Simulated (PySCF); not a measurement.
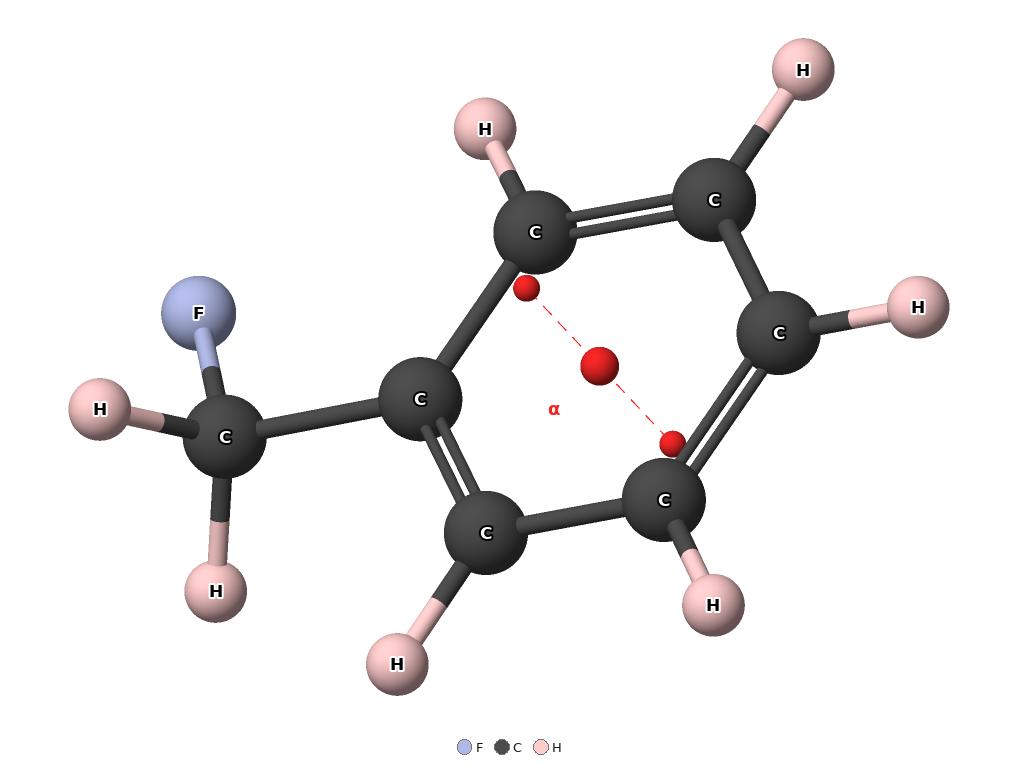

The small points mark where nucleus-independent chemical shifts (NICS) were computed: at the centre of each lettered ring and 1 Å above and below it. Computed geometry: PBE0-D3(BJ)/def2-TZVP optimisation. No frequency run is at hand to confirm it as a minimum. Properties computed with GIAO WP04/pcSseg-2 NMR shielding, non-relativistic, IEF-PCM chloroform (PySCF 2.14.0).

Give NICS(0), NICS(1) and the out-of-plane component NICS(1)zz for each ring (means of the two sides).

| ring | members | NICS(0) | NICS(1) | NICS(1)zz |
| --- | --- | --- | --- | --- |
| α | C6 | −8.8 | −10.0 | −28.5 |

Values in ppm.

### What do the values say about the ring currents?

Ring α: diatropic, as in an aromatic ring. NICS is one index among several.

The WP04/pcSseg-2 NMR shielding run behind this (15 atoms in its input) took 2.2 min on 2 threads of Intel Xeon at 2.5 GHz, with a peak memory of 2.5 GiB. The host was shared with other jobs.
